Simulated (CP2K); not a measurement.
# CSe2 (carbon diselenide) at PM6

What is the energy change on altering one bond length of CSe2 (carbon diselenide) at PM6? The job is set up through an ASE script.

Program for the calculation: CP2K 2026.2.

4 further runs of the same task are left out: 1 that didn't finish, 3 set aside as unsound or not needed.

**1. Starting point**

CSe2: 3 atoms, total charge 0, spin state singlet. SMILES: `[Se]=C=[Se]`. Geometry: a GFN2-xTB relaxation, a rough one for these elements and not checked as a minimum.

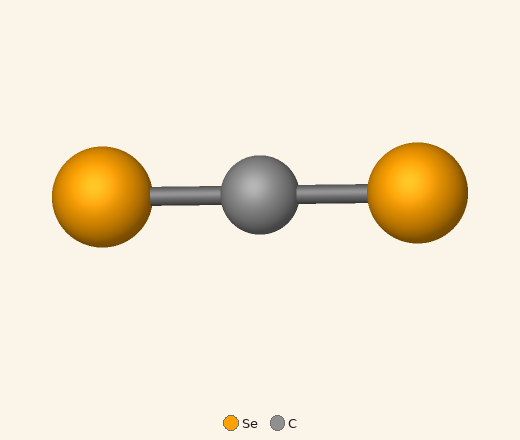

Viewed from a chosen angle; selenium orange, carbon grey.

**2. Energy and gradient at PM6**

File cp2k_ase.py:

```python
import numpy as np
from ase import Atoms
from ase.calculators.cp2k import CP2K

atoms = Atoms(['Se', 'C', 'Se'],
              positions=[(-1.260920, 0.947530, -0.584010),
                         (0.000150, 0.000280, 0.000100),
                         (1.260770, -0.947810, 0.583910)])
atoms.set_cell([12.5, 11.9, 11.2])
atoms.center()
template = """
&FORCE_EVAL
 METHOD QUICKSTEP
 &DFT
  &QS
   METHOD PM6
   EPS_DEFAULT 1.0E-10
   &SE
    &COULOMB
     CUTOFF [angstrom] 50
     RC_RANGE [angstrom] 0
    &END COULOMB
    &EXCHANGE
     CUTOFF [angstrom] 50
     RC_RANGE [angstrom] 0
    &END EXCHANGE
   &END SE
  &END QS
  &POISSON
   PERIODIC NONE
   POISSON_SOLVER ANALYTIC
  &END POISSON
  &SCF
   SCF_GUESS ATOMIC
   EPS_SCF 1.0E-07
   MAX_SCF 30
   &OT
    MINIMIZER DIIS
    PRECONDITIONER FULL_ALL
   &END OT
   &OUTER_SCF
    EPS_SCF 1.0E-07
    MAX_SCF 10
   &END OUTER_SCF
  &END SCF
  &PRINT
   &MOMENTS
    PERIODIC F
    REFERENCE COM
    MAX_MOMENT 1
   &END MOMENTS
   &MO_CUBES
    NLUMO 1
    NHOMO -1
    WRITE_CUBE F
   &END MO_CUBES
   &HIRSHFELD OFF
   &END HIRSHFELD
  &END PRINT
 &END DFT
 &SUBSYS
 &END SUBSYS
&END FORCE_EVAL
"""
cp2k = CP2K(command="cp2k.psmp -s", label="calc", inp=template, basis_set=None, basis_set_file=None, potential_file=None, pseudo_potential=None, xc=None, cutoff=None, max_scf=None, charge=None, uks=False,
            force_eval_method=None, print_level="LOW", poisson_solver=None, stress_tensor=False)
atoms.calc = cp2k
e = atoms.get_potential_energy()
f = atoms.get_forces()
print(f"energy = {e:.6f} eV")
print("forces (eV/angstrom):")
for s, v in zip(atoms.get_chemical_symbols(), f):
    print(f"{s:2s} {v[0]:10.5f} {v[1]:10.5f} {v[2]:10.5f}")
```

Started as:

```console
$ OMP_NUM_THREADS=1 python cp2k_ase.py
```

Log:

```text
energy = -403.830295 eV
forces (eV/angstrom):
Se    0.39037   -0.29169    0.18094
C    -0.00063   -0.00297   -0.00056
Se   -0.38975    0.29466   -0.18038
```

calc.out:

```text
CP2K| version string:                                       CP2K version 2026.2
 CP2K| Input file name                                                  calc.inp

[... 19 lines left out ...]
 *** WARNING in qs_kind_types.F:2264 :: Information provided in the input ***
[... 86 lines left out ...]
  Heat of formation [kcal/mol]:                                47.04025428244844
[... 22 lines left out ...]
  *** SCF run converged in     8 steps ***
[... 11 lines left out ...]
  outer SCF iter =    2 RMS gradient =   0.75E-07 energy =        -14.8404909196
[... 3 lines left out ...]
 SE_DIPOLE| Moment [a.u.]           0.00009381      -0.00004595       0.00004551
[... 3 lines left out ...]
 *** WARNING in qs_scf_post_se.F:140 :: Printing of MO cube files not ***
[... 28 lines left out ...]
 -------------------------------------------------------------------------------
```

Run time: 1.8 s. Hardware: 1 thread of Arm Neoverse N1, shared host; peak memory 0.14 GiB.

**3. The distorted shape at the same level**

File calc.py:

```python
import numpy as np
from ase import Atoms
from ase.calculators.cp2k import CP2K

atoms = Atoms(['Se', 'C', 'Se'],
              positions=[(-1.702328, 1.279092, -0.788464),
                         (0.000150, 0.000280, 0.000100),
                         (1.260770, -0.947810, 0.583910)])
atoms.set_cell([13.0, 12.2, 11.4])
atoms.center()
inp = """
&FORCE_EVAL
   METHOD QUICKSTEP
   &DFT
      &QS
         METHOD PM6
         EPS_DEFAULT 1.0E-10
         &SE
            &COULOMB
               CUTOFF [angstrom] 50
               RC_RANGE [angstrom] 0
            &END COULOMB
            &EXCHANGE
               CUTOFF [angstrom] 50
               RC_RANGE [angstrom] 0
            &END EXCHANGE
         &END SE
      &END QS
      &POISSON
         PERIODIC NONE
         POISSON_SOLVER ANALYTIC
      &END POISSON
      &SCF
         SCF_GUESS ATOMIC
         EPS_SCF 1.0E-07
         MAX_SCF 30
         &OT
            MINIMIZER DIIS
            PRECONDITIONER FULL_ALL
         &END OT
         &OUTER_SCF
            EPS_SCF 1.0E-07
            MAX_SCF 10
         &END OUTER_SCF
      &END SCF
      &PRINT
         &MOMENTS
            PERIODIC F
            REFERENCE COM
            MAX_MOMENT 1
         &END MOMENTS
         &MO_CUBES
            NLUMO 1
            NHOMO -1
            WRITE_CUBE F
         &END MO_CUBES
         &HIRSHFELD OFF
         &END HIRSHFELD
      &END PRINT
   &END DFT
   &SUBSYS
   &END SUBSYS
&END FORCE_EVAL
"""
calculator = CP2K(command="cp2k.psmp -s", label="molecule", inp=inp, basis_set=None, basis_set_file=None, potential_file=None, pseudo_potential=None, xc=None, cutoff=None, max_scf=None, charge=None, uks=False,
            force_eval_method=None, print_level="LOW", poisson_solver=None, stress_tensor=False)
atoms.calc = calculator
e = atoms.get_potential_energy()
f = atoms.get_forces()
print(f"energy = {e:.6f} eV")
print("forces (eV/angstrom):")
for s, v in zip(atoms.get_chemical_symbols(), f):
    print(f"{s:2s} {v[0]:10.5f} {v[1]:10.5f} {v[2]:10.5f}")
```

Started as:

```console
$ OMP_NUM_THREADS=1 python calc.py
```

Log:

```text
energy = -400.404734 eV
forces (eV/angstrom):
Se    5.10660   -3.83527    2.36534
C    -3.08232    2.31212   -1.42793
Se   -2.02427    1.52315   -0.93741
```

molecule.out:

```text
CP2K| version string:                                       CP2K version 2026.2
 CP2K| Input file name                                              molecule.inp

[... 16 lines left out ...]
 *** WARNING in qs_kind_types.F:2264 :: Information provided in the input ***
[... 89 lines left out ...]
  Heat of formation [kcal/mol]:                               213.36897553382002
[... 32 lines left out ...]
  Heat of formation [kcal/mol]:                               126.05382770558914
[... 29 lines left out ...]
  Total energy [eV]:                                         -400.40473355989729
[... 7 lines left out ...]
 SE_DIPOLE| Dipole type                                             non-periodic
[... 4 lines left out ...]
 *** WARNING in qs_scf_post_se.F:140 :: Printing of MO cube files not ***
[... 28 lines left out ...]
 -------------------------------------------------------------------------------
```

Run time: 2.3 s. Hardware: 1 thread of Arm Neoverse N1, shared host; peak memory 0.14 GiB.

**4. Summary of results**

At PM6:

```
                                                          quantity           value
                                         first shape: total energy    -14.84049 Eh
                                        first shape: dipole moment          0.00 D
                                    first shape: heat of formation   47.0 kcal/mol
                                     distorted shape: total energy    -14.71460 Eh
                                    distorted shape: dipole moment          4.52 D
                                distorted shape: heat of formation  126.0 kcal/mol
energy change with the Se1–C2 bond stretched from 1.682 to 2.271 Å        3.426 eV
```

What this shows: With the Se1–C2 bond stretched from 1.682 to 2.271 Å the energy rises by 3.43 eV (331 kJ/mol). The first shape isn't relaxed at this level, so the change isn't measured from a minimum.
